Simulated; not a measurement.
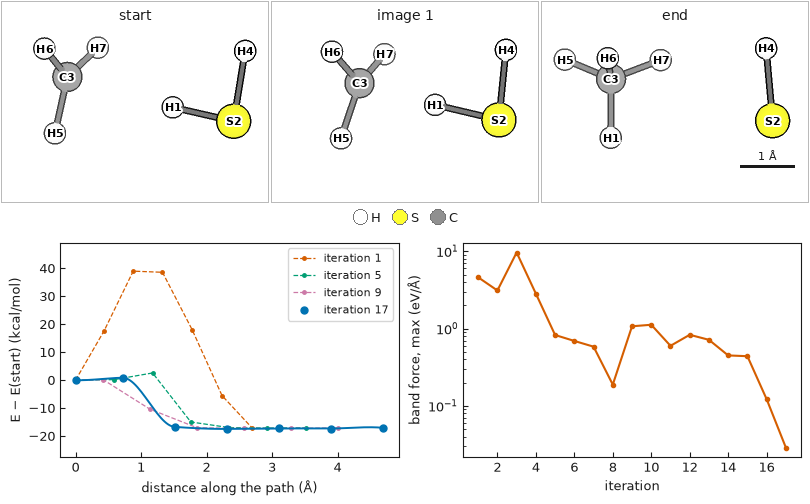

NEB run on CH5S (multiplicity 2), made up of H2S and CH3. Images are numbered from 0 (start) to 6 (end). The plot follows the band through its iterations. The picture is a ball-and-stick view, seen at a tilt.

Method: UKS PBE0-D4/def2-SVP.

Input
```yaml
crystal:
  periodic: [false, false, false]
  atoms:
    - {symbol: H, position_ang: [0.139350, -0.992808, -0.023961]}
    - {symbol: S, position_ang: [0.630448, -2.244199, 0.097564]}
    - {symbol: C, position_ang: [-0.619190, 1.234562, -0.190935]}
    - {symbol: H, position_ang: [1.746300, -1.806520, 0.699652]}
    - {symbol: H, position_ang: [-1.555551, 0.905476, -0.618713]}
    - {symbol: H, position_ang: [-0.541826, 1.393155, 0.875089]}
    - {symbol: H, position_ang: [0.200469, 1.510433, -0.838697]}
basis:
  gaussian: {orbitals: def2-SVP}
magnetization: {spin_polarized: true, initial_magnetization: 1}
hamiltonian: {xc: pbe0, dispersion: d4}
neb:
  images: 5
  climbing: true
  max_iterations: 40
  initial_path: idpp
  final_atoms:
    - {symbol: H, position_ang: [-1.315311, -0.024577, -0.604462]}
    - {symbol: S, position_ang: [1.199361, -2.324285, 0.303797]}
    - {symbol: C, position_ang: [-0.627608, 0.733186, -0.230162]}
    - {symbol: H, position_ang: [1.944037, -1.345264, 0.849042]}
    - {symbol: H, position_ang: [-1.065072, 1.721447, -0.370531]}
    - {symbol: H, position_ang: [-0.447437, 0.566079, 0.831812]}
    - {symbol: H, position_ang: [0.312031, 0.673514, -0.779496]}
```

Command:
```bash
dft run in.yaml --threads 2 --pin off --events-out ev --progress --plain --max-ram 4352MiB
```

> How did the profile develop, and is the result final?

The run is converged, with reservations. The band converged in 17 iterations. The largest component of the band force went from 4.6 to 0.029 eV/Å. The climbing image converged on the top of the path. The largest force component is 0.37 eV/Å at the start and 0.29 eV/Å at the end; unless such forces sit on atoms held in place, that end is no minimum, and the barrier measured from it can be far off. The first iteration put the highest image at 39.0 kcal/mol. The highest point, image 1, lies 0.9 kcal/mol above the start and 17.9 kcal/mol above the end; the end is at −17.0 kcal/mol relative to the start. Image 3 lies below both ends, at −17.4 kcal/mol, so an end isn't at the bottom of its valley.

Limits of the set-up: the start holds two separate molecules, 2.4 Å apart at their closest, whose relative position is a soft coordinate.

Cost: 4.2 min on 2 threads of Arm Neoverse V2 (shared host).
